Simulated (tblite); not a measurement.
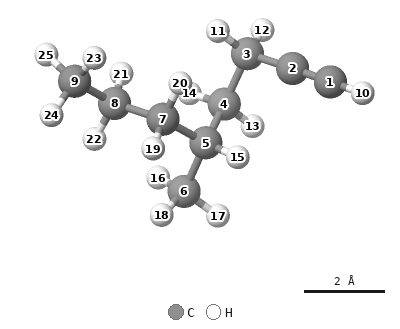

This is the input geometry for a relaxation of C₉H₁₆. Style: ball-and-stick. Shown at a tilt.

Theory: GFN2-xTB geometry optimisation, gas phase (tblite).

```xyz
25

C     3.5606    0.7496    1.2334
C     2.7280    0.9438    0.3599
C     1.7330    1.1416   -0.6912
C     1.1142   -0.2026   -0.9908
C     0.4442   -0.8341    0.2227
C    -0.1122   -2.1834   -0.2585
C    -0.6788    0.0253    0.7763
C    -1.7618    0.2678   -0.2317
C    -2.8240    1.1146    0.4272
H     4.2669    0.5986    2.0168
H     0.9724    1.8882   -0.3646
H     2.2563    1.4772   -1.5894
H     1.8497   -0.9412   -1.3674
H     0.3459   -0.0554   -1.7656
H     1.1337   -1.0538    1.0538
H    -0.6304   -2.0294   -1.2216
H     0.7229   -2.9116   -0.3351
H    -0.8068   -2.5386    0.5063
H    -1.0805   -0.4651    1.6908
H    -0.2240    0.9981    1.0525
H    -1.4332    0.7774   -1.1463
H    -2.2822   -0.6901   -0.5176
H    -2.3760    1.8640    1.1053
H    -3.5237    0.4322    0.9733
H    -3.4050    1.6509   -0.3718
```

### What does the optimiser find from here?

The largest move after the best rigid fit is that of H25, 0.37 Å. By element the largest moves are H 0.37 Å, C 0.13 Å. Near-neighbour distances that change, for instance: C8–H22 1.127 → 1.091 Å, C9–H24 1.120 → 1.088 Å, C7–C8 1.499 → 1.528 Å, C1–C2 1.222 → 1.197 Å. Bond angles that change, for instance: C4–C5–H15 114.1° → 107.4°, C7–C8–H21 114.8° → 110.2°, H16–C6–H17 112.6° → 108.0°. Among other motions, groups turn about C8–C9 by about 25°. After 58 geometry steps the energy has fallen by 0.491 eV.

History of the run:

```tsv
step	E − E(0), eV
0	0.0000
1	-0.0543
2	-0.2296
3	-0.2813
4	-0.3186
5	-0.3482
6	-0.3681
7	-0.3850
8	-0.3965
9	-0.4040
10	-0.4096
13	-0.4310
15	-0.4418
18	-0.4517
20	-0.4552
23	-0.4630
25	-0.4689
28	-0.4773
30	-0.4816
33	-0.4841
35	-0.4860
38	-0.4872
40	-0.4879
43	-0.4885
45	-0.4889
48	-0.4896
50	-0.4900
53	-0.4906
55	-0.4908
58	-0.4910
```

Final geometry:

```xyz
25

C     3.5973    0.8104    1.2653
C     2.7914    0.9464    0.3912
C     1.8184    1.0921   -0.6722
C     1.1398   -0.2404   -1.0119
C     0.4077   -0.8832    0.1713
C    -0.1024   -2.2666   -0.2332
C    -0.7226   -0.0144    0.7425
C    -1.8176    0.3796   -0.2474
C    -2.9214    1.1729    0.4426
H     4.3049    0.6978    2.0314
H     1.0731    1.8337   -0.3741
H     2.3311    1.4712   -1.5621
H     1.9049   -0.9399   -1.3581
H     0.4425   -0.0819   -1.8367
H     1.1402   -1.0158    0.9771
H    -0.7482   -2.2039   -1.1060
H     0.7315   -2.9209   -0.4781
H    -0.6634   -2.7209    0.5804
H    -1.1842   -0.5663    1.5655
H    -0.2904    0.8911    1.1738
H    -1.3973    0.9852   -1.0523
H    -2.2512   -0.5168   -0.6932
H    -2.5219    2.0849    0.8815
H    -3.3745    0.5842    1.2374
H    -3.6985    1.4457   -0.2680
```

The end point in the same view:

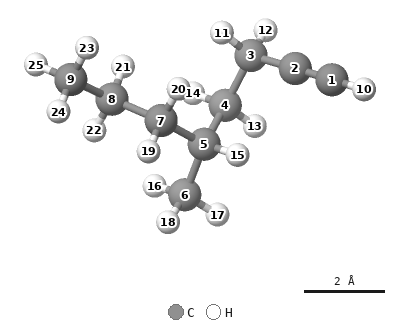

Cost: the GFN2-xTB geometry optimisation behind this (25 atoms in its input) took 0.47 s of wall time on one thread of Arm Neoverse V1, with a peak memory of 0.18 GiB. The host was shared with other jobs.
